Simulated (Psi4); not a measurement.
Energy and gradient calculation, with input and output: GeH3O (charge +1)

System: GeH3O, charge +1.
Method: HF/cc-pVTZ, RHF (Psi4 1.11).

The geometry is that of the parent species in another charge or spin state. The geometry comes from this level: PBE0-D4/def2-TZVP.

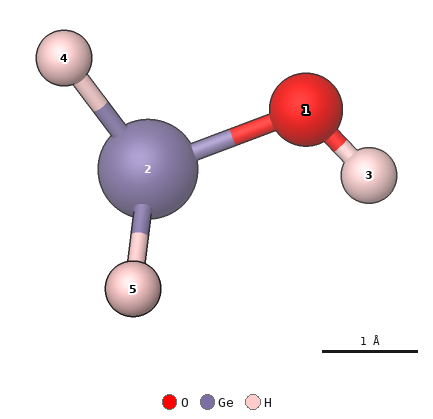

**Figure 1.** The structure (ball-and-stick view, seen at a tilt; atoms are numbered from 1 in the order of the input). Sticks mark near contacts. Bond lengths as drawn: Ge–H 1.55 to 1.56 Å, Ge–O 1.79 Å and H–O 0.96 Å.

**Input (geh3o.py)**
```python
import psi4

psi4.set_memory('1600 MB')
psi4.set_num_threads(1)
psi4.set_output_file('output.dat', False)

with open('geh3o.xyz') as f:
    atoms = ''.join(f.readlines()[2:])
geom = psi4.geometry('1 1\n' + atoms + 'symmetry c1\nno_reorient\nno_com')

psi4.set_options({
    'puream': True,
    'e_convergence': 1e-09,
    'd_convergence': 1e-08,
    'scf_type': 'pk',
})

e, wfn = psi4.gradient('scf/cc-pVTZ', molecule=geom, return_wfn=True)
psi4.oeprop(wfn, 'DIPOLE', 'QUADRUPOLE', 'MAYER_INDICES')
print('gradient / Eh bohr^-1')
print(e.np.round(6))
print(f'energy = {wfn.energy():.10f} Eh')
```

**File geh3o.xyz**
```
5
GeH3O
O      0.355500    -1.075800     0.460700
Ge    -0.520100     0.416100     0.017700
H      1.097400    -0.907600     1.046500
H     -1.396800    -0.014400    -1.180300
H      0.513900     1.508000    -0.385900
```

Machine: 1 thread of Intel Xeon (Sapphire Rapids), 64 GiB of memory available, shared host.

Run as:
```bash
python geh3o.py
```

**What the program printed**
```
Psi4 1.11 release

gradient() will perform analytic gradient computation.

   => Loading Basis Set <=

    Name: CC-PVTZ
    Role: ORBITAL
    Keyword: BASIS

         ---------------------------------------------------------
                                   SCF
                              RHF Reference
                        1 Threads,   1525 MiB Core
         ---------------------------------------------------------

  ==> Geometry <==

    Molecular point group: c1
    Full point group: C1

    Geometry (in Angstrom), charge = 1, multiplicity = 1:

       Center              X                  Y                   Z               Mass
    ------------   -----------------  -----------------  -----------------  -----------------
         O            0.355500000000    -1.075800000000     0.460700000000    15.994914619570
         GE          -0.520100000000     0.416100000000     0.017700000000    73.921177761000
         H            1.097400000000    -0.907600000000     1.046500000000     1.007825032230
         H           -1.396800000000    -0.014400000000    -1.180300000000     1.007825032230
         H            0.513900000000     1.508000000000    -0.385900000000     1.007825032230

  Running in c1 symmetry.

  Rotational constants: A =      1.49334  B =      0.29194  C =      0.26796 [cm^-1]
  Rotational constants: A =  44769.19106  B =   8752.10760  C =   8033.14771 [MHz]
  Nuclear repulsion =  113.083763680620223

  Charge       = 1
  Multiplicity = 1
  Electrons    = 42
  Nalpha       = 21
  Nbeta        = 21

  ==> Algorithm <==

  SCF Algorithm Type is PK.
  DIIS enabled.
  MOM disabled.
  Fractional occupation disabled.
  Guess Type is SAD.
  Energy threshold   = 1.00e-09
  Density threshold  = 1.00e-08
  Integral threshold = 1.00e-12

  ==> Primary Basis <==

  Basis Set: CC-PVTZ
    Blend: CC-PVTZ
    Number of shells: 43
    Number of basis functions: 115
    Number of Cartesian functions: 129
    Spherical Harmonics?: true
    Max angular momentum: 3

  ==> Integral Setup <==

  Using in-core PK algorithm.
   Calculation information:
      Number of atoms:                   5
      Number of AO shells:              43
      Number of primitives:            169
      Number of atomic orbitals:       129
      Number of basis functions:       115

      Integral cutoff                 1.00e-12
      Number of threads:                 1

  Performing in-core PK
  Using 44495570 doubles for integral storage.
  We computed 441482 shell quartets total.
  Whereas there are 447931 unique shell quartets.

  ==> DiskJK: Disk-Based J/K Matrices <==

    J tasked:                  Yes
    K tasked:                  Yes
    wK tasked:                  No
    Memory [MiB]:             1144
    Schwarz Cutoff:          1E-12

  Minimum eigenvalue in the overlap matrix is 2.0802256147E-03.
  Reciprocal condition number of the overlap matrix is 4.1183379802E-04.
    Using symmetric orthogonalization.

  ==> Pre-Iterations <==

  SCF Guess: Superposition of Atomic Densities via on-the-fly atomic UHF (no occupation information).

   -------------------------
    Irrep   Nso     Nmo
   -------------------------
     A        115     115
   -------------------------
    Total     115     115
   -------------------------

  ==> Iterations <==

                        Total Energy        Delta E     RMS |[F,P]|

   @RHF iter SAD: -2147.54900252506877   -2.14755e+03   0.00000e+00
   @RHF iter   1: -2150.93670690151839   -3.38770e+00   1.58344e-02 DIIS/ADIIS
   @RHF iter   2: -2151.48260636881332   -5.45899e-01   1.02156e-02 DIIS/ADIIS
   @RHF iter   3: -2151.71937584993384   -2.36769e-01   7.93706e-04 DIIS/ADIIS
   @RHF iter   4: -2151.72205031848944   -2.67447e-03   3.48738e-04 DIIS/ADIIS
   @RHF iter   5: -2151.72267739533982   -6.27077e-04   6.94537e-05 DIIS
   @RHF iter   6: -2151.72277130351858   -9.39082e-05   2.68260e-05 DIIS
   @RHF iter   7: -2151.72279598274145   -2.46792e-05   9.66898e-06 DIIS
   @RHF iter   8: -2151.72279978005099   -3.79731e-06   2.78505e-06 DIIS
   @RHF iter   9: -2151.72280002829302   -2.48242e-07   6.65487e-07 DIIS
   @RHF iter  10: -2151.72280003928108   -1.09881e-08   1.40210e-07 DIIS
   @RHF iter  11: -2151.72280003973810   -4.57021e-10   3.11418e-08 DIIS
   @RHF iter  12: -2151.72280003976766   -2.95586e-11   1.23215e-08 DIIS
   @RHF iter  13: -2151.72280003976857   -9.09495e-13   3.44924e-09 DIIS
  Energy and wave function converged.

  ==> Post-Iterations <==

    Orbital Energies [Eh]
    ---------------------

    Doubly Occupied:

       1A   -405.561045     2A    -52.465111     3A    -46.554238
       4A    -46.551290     5A    -46.551030     6A    -20.816989
       7A     -7.510629     8A     -5.490022     9A     -5.482196
      10A     -5.481512    11A     -1.966482    12A     -1.964251
      13A     -1.961111    14A     -1.953748    15A     -1.952701
      16A     -1.560648    17A     -0.988817    18A     -0.878132
      19A     -0.770449    20A     -0.745195    21A     -0.720968

    Virtual:

      22A     -0.278280    23A     -0.109631    24A     -0.050806
      25A     -0.044187    26A      0.003747    27A      0.046186
      28A      0.065408    29A      0.076302    30A      0.141970
      31A      0.152484    32A      0.161975    33A      0.203532
      34A      0.226059    35A      0.285496    36A      0.360952
      37A      0.408801    38A      0.461251    39A      0.586435
      40A      0.604256    41A      0.628762    42A      0.656752
      43A      0.691715    44A      0.730826    45A      0.795875
      46A      0.848612    47A      0.888070    48A      0.929681
      49A      1.002926    50A      1.006707    51A      1.063324
      52A      1.073919    53A      1.094178    54A      1.117322
      55A      1.155555    56A      1.188698    57A      1.214324
      58A      1.263104    59A      1.273637    60A      1.323912
      61A      1.368508    62A      1.461960    63A      1.505097
      64A      1.525514    65A      1.715249    66A      1.806765
      67A      1.868669    68A      1.975439    69A      2.011202
      70A      2.111816    71A      2.217793    72A      2.548164
      73A      2.701479    74A      2.798534    75A      3.098057
      76A      3.216208    77A      3.256416    78A      3.294696
      79A      3.326255    80A      3.345618    81A      3.358165
      82A      3.512835    83A      3.532355    84A      3.572483
      85A      3.606040    86A      3.669804    87A      3.840840
      88A      3.855238    89A      3.868585    90A      3.921740
      91A      3.928667    92A      3.951778    93A      3.994368
      94A      4.074355    95A      4.125452    96A      4.186004
      97A      4.304489    98A      4.521007    99A      4.675624
     100A      4.689003   101A      4.738819   102A      5.113424
     103A      5.405101   104A      5.425992   105A      5.648424
     106A      5.685260   107A      6.687408   108A      6.749014
     109A      6.774732   110A      6.780902   111A      6.875401
     112A      6.919180   113A      7.270466   114A      7.509148
     115A     11.517878

    Final Occupation by Irrep:
              A
    DOCC [    21 ]
    NA   [    21 ]
    NB   [    21 ]

  @RHF Final Energy: -2151.72280003976857

   => Energetics <=

    Nuclear Repulsion Energy =            113.0837636806202227
    One-Electron Energy =               -3213.7599937349923493
    Two-Electron Energy =                 948.9534300146035548
    Total Energy =                      -2151.7228000397690266

Computation Completed

Properties will be evaluated at   0.000000,   0.000000,   0.000000 [a0]

Properties computed using the SCF density matrix

 Multipole Moments:

 ------------------------------------------------------------------------------------
     Multipole            Electronic (a.u.)      Nuclear  (a.u.)        Total (a.u.)
 ------------------------------------------------------------------------------------

 L = 1.  Multiply by 2.5417464519 to convert [e a0] to [Debye]
 Dipole X            :         24.8405515          -25.6713625           -0.8308110
 Dipole Y            :         -8.6514448           10.0057219            1.3542771
 Dipole Z            :         -6.5016722            7.0530248            0.5513526
 Magnitude           :                                                    1.6817560

 ------------------------------------------------------------------------------------

	total time  =         24 seconds =       0.40 minutes

         ------------------------------------------------------------
                                   SCF GRAD
         ------------------------------------------------------------

  ==> Geometry <==

    Molecular point group: c1
    Full point group: C1

    Geometry (in Angstrom), charge = 1, multiplicity = 1:

       Center              X                  Y                   Z               Mass
    ------------   -----------------  -----------------  -----------------  -----------------
         O            0.355500000000    -1.075800000000     0.460700000000    15.994914619570
         GE          -0.520100000000     0.416100000000     0.017700000000    73.921177761000
         H            1.097400000000    -0.907600000000     1.046500000000     1.007825032230
         H           -1.396800000000    -0.014400000000    -1.180300000000     1.007825032230
         H            0.513900000000     1.508000000000    -0.385900000000     1.007825032230

  Nuclear repulsion =  113.083763680620223

  ==> Basis Set <==

  Basis Set: CC-PVTZ
    Blend: CC-PVTZ
    Number of shells: 43
    Number of basis functions: 115
    Number of Cartesian functions: 129
    Spherical Harmonics?: true
    Max angular momentum: 3

  ==> DirectJKGrad: Integral-Direct SCF Gradients <==

    Gradient:                    1
    J tasked:                  Yes
    K tasked:                  Yes
    wK tasked:                  No
    Integrals threads:           1
    Schwarz Cutoff:          1E-12

  -Total Gradient:
     Atom            X                  Y                   Z
    ------   -----------------  -----------------  -----------------
       1        0.024119789512    -0.057969869395    -0.015258830254
       2       -0.061811364674     0.061391255705     0.053434308957
       3        0.006914133864     0.009930064287     0.007695244241
       4        0.016780365922    -0.005979403543    -0.021138912400
       5        0.013997075344    -0.007372047079    -0.024731810544

	total time  =         83 seconds =       1.38 minutes

Properties will be evaluated at   0.000000,   0.000000,   0.000000 [a0]
OEProp: No title given, name of density matrix used for the following properties is 'SCF density'

 Multipole Moments:

 ------------------------------------------------------------------------------------
     Multipole            Electronic (a.u.)      Nuclear  (a.u.)        Total (a.u.)
 ------------------------------------------------------------------------------------

 L = 1.  Multiply by 2.5417464519 to convert [e a0] to [Debye]
 Dipole X            :         24.8405515          -25.6713625           -0.8308110
 Dipole Y            :         -8.6514448           10.0057219            1.3542771
 Dipole Z            :         -6.5016722            7.0530248            0.5513526
 Magnitude           :                                                    1.6817560

 L = 2.  Multiply by 1.3450342976 to convert [e a0^2] to [Debye ang]
 Quadrupole XX       :        -58.1162394           46.7330989          -11.3831405
 Quadrupole XY       :         34.4400079          -36.3739230           -1.9339151
 Quadrupole XZ       :        -12.1624573           12.9072720            0.7448147
 Quadrupole YY       :        -79.1248258           63.9121649          -15.2126609
 Quadrupole YZ       :         18.8339194          -18.7267844            0.1071350
 Quadrupole ZZ       :        -28.2356034           15.5168850          -12.7187184
 Traceless XX        :         -2.9573499            4.6790493            1.7216994
 Traceless YY        :        -23.9659363           21.8581153           -2.1078210
 Traceless ZZ        :         26.9232861          -26.5371646            0.3861215

 ------------------------------------------------------------------------------------

  Mayer Bond Indices:

  Irrep: 1 Size: 5 x 5

                 1                   2                   3                   4                   5

    1     0.00000000000000     1.26212480176169     0.95194660679025     0.01195494287246     0.01748644064799
    2     1.26212480176169     0.00000000000000     0.03715598658982     0.95313299480583     0.94794861058136
    3     0.95194660679025     0.03715598658982     0.00000000000000     0.00227992196720    -0.00021166243341
    4     0.01195494287246     0.95313299480583     0.00227992196720     0.00000000000000     0.02250092614850
    5     0.01748644064799     0.94794861058136    -0.00021166243341     0.02250092614850     0.00000000000000

  Atomic Valences:

 #  #
 Irrep: 1
      1:    2.243512792072394
      2:    3.200362393738695
      3:    0.991170852913862
      4:    0.989868785793998
      5:    0.987724314944449
```

**Standard output**
```
gradient / Eh bohr^-1
[[ 0.02412  -0.05797  -0.015259]
 [-0.061811  0.061391  0.053434]
 [ 0.006914  0.00993   0.007695]
 [ 0.01678  -0.005979 -0.021139]
 [ 0.013997 -0.007372 -0.024732]]
energy = -2151.7228000398 Eh
```

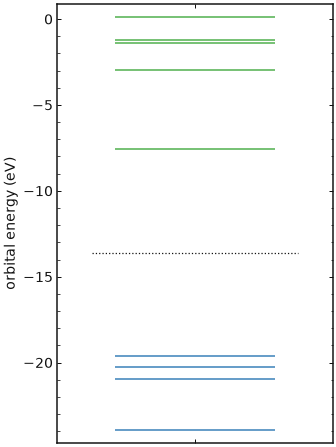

**Figure 2.** Orbital energies near the frontier; the dotted line parts filled from empty levels, and levels within 0.02 eV of each other stand side by side. Highest filled −19.62 eV, lowest empty −7.57 eV, 12.05 eV apart.

**Key numbers**

| quantity | value |
| --- | --- |
| outcome | converged |
| total energy | −2151.722800 hartree |
| basis functions | 115 |
| largest force | 5.255 eV/Å |
| HOMO | −19.62 eV |
| LUMO | −7.57 eV |
| wall time | 1.8 min |
| peak memory | 1.3 GiB |
